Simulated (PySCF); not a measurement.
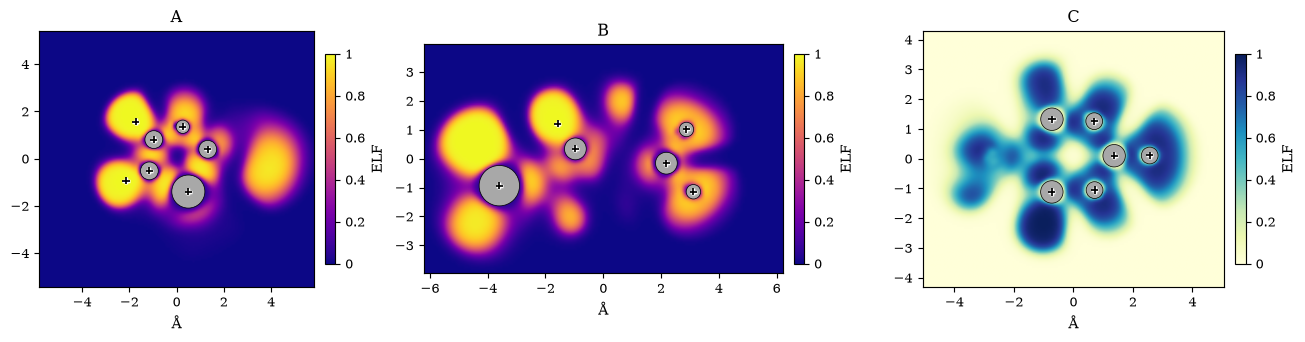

The electron localisation function of 3 systems, each on a plane through atoms (crosses mark nuclei in the plane; grey discs cover the cores).

Method: PBE0/pcSseg-1, SCF density, gas phase, non-relativistic (PySCF 2.14.0).

System 1: C5H10O3Si, the plane of atoms C3, O4 and C5. Geometry: GFN2-xTB.

```yaml
atoms:
  - { symbol: C, position_ang: [-1.4897, -1.1640, 0.8012] }
  - { symbol: C, position_ang: [-0.7441, 0.1494, 0.6186] }
  - { symbol: C, position_ang: [-1.0862, 0.8060, -0.7114] }
  - { symbol: O, position_ang: [-0.3065, 1.9710, -0.9501] }
  - { symbol: C, position_ang: [0.8874, 2.1706, -0.3765] }
  - { symbol: O, position_ang: [1.4788, 3.1881, -0.5853] }
  - { symbol: O, position_ang: [1.4070, 1.2518, 0.4303] }
  - { symbol: C, position_ang: [0.7703, -0.0226, 0.6514] }
  - { symbol: Si, position_ang: [1.6212, -1.2135, -0.5979] }
  - { symbol: H, position_ang: [-2.5592, -0.9818, 0.8716] }
  - { symbol: H, position_ang: [-1.3071, -1.8300, -0.0385] }
  - { symbol: H, position_ang: [-1.1627, -1.6577, 1.7127] }
  - { symbol: H, position_ang: [-1.0267, 0.8421, 1.4237] }
  - { symbol: H, position_ang: [-0.9252, 0.1013, -1.5365] }
  - { symbol: H, position_ang: [-2.1266, 1.1432, -0.7394] }
  - { symbol: H, position_ang: [1.0789, -0.2912, 1.6684] }
  - { symbol: H, position_ang: [3.0492, -1.1000, -0.3341] }
  - { symbol: H, position_ang: [1.3075, -0.7853, -1.9608] }
  - { symbol: H, position_ang: [1.1241, -2.5682, -0.3548] }
```

System 2: C6H10OSSi, the plane of atoms O5, C6 and H14. Geometry: GFN2-xTB.

```xyz
19

C     2.6206   -0.2824   -0.0823
C     1.3974   -1.0871   -0.3499
S     1.3454   -2.6959   -0.0722
C     0.1957   -0.3728   -0.7829
O     0.4811    0.8589   -1.4393
C    -0.1100    1.9239   -0.8832
C    -0.8693    1.8213    0.2133
Si   -0.9093    0.0474    0.7938
C    -2.5337   -0.9231    0.7259
H     3.4132   -0.9104    0.3150
H     2.3905    0.5148    0.6265
H     2.9571    0.1906   -1.0059
H    -0.3938   -0.9926   -1.4631
H     0.1050    2.8338   -1.4273
H    -1.3381    2.6846    0.6452
H    -0.1571   -0.2276    2.0245
H    -3.1733   -0.6522    1.5595
H    -3.0841   -0.7299   -0.1913
H    -2.3471   -1.9919    0.7863
```

System 3: C5H12BF3Si, the plane of atoms F5, C4 and F6. Geometry: GFN2-xTB.

```xyz
22

B    -0.1206   -1.9514    0.5837
C    -0.7146   -0.7811   -0.3556
C    -1.8250    0.0437    0.3092
C    -2.5886    0.9087   -0.6782
F    -3.4700    1.7183   -0.0304
F    -3.3333    0.1492   -1.5211
C     0.4965    0.0818   -0.7505
C     1.3410    0.3174    0.4941
F     1.3194   -0.9053    1.2085
Si    3.1812    0.7746    0.1802
H    -0.6515   -2.2004    1.5974
H     0.4988   -2.7945    0.0539
H    -1.1382   -1.2143   -1.2668
H    -2.5463   -0.6307    0.7742
H    -1.4266    0.6978    1.0863
H    -1.9552    1.5591   -1.3021
H     0.2223    1.0455   -1.1822
H     1.0857   -0.4647   -1.4892
H     0.8431    1.0260    1.1646
H     3.1787    1.9917   -0.6298
H     3.7833   -0.3504   -0.5280
H     3.8094    0.9984    1.4792
```

> Match each panel to its system.

Panel A is system 2, C6H10OSSi: the plane holds C, O, Si and H. C–C (1.34 Å): the ELF peaks at about 0.90 between the atoms (a short, multiple covalent bond). Panel B is system 3, C5H12BF3Si: the plane holds C, F, Si and H. C–F (1.36 Å): the ELF peaks at about 0.85 between the atoms, as expected for a shared but strongly polarised pair. Panel C is system 1, C5H10O3Si: the plane holds C and O. C–O (1.20 Å): the ELF peaks at about 0.85 between the atoms; a short, multiple covalent bond.

Time and hardware: 3 timed runs behind this (PBE0/pcSseg-1 NMR shielding; inputs of 19 to 22 atoms) needed 2.6 to 3.3 min of wall time each, on one thread of AMD EPYC. The hosts were shared, so the times are rough.
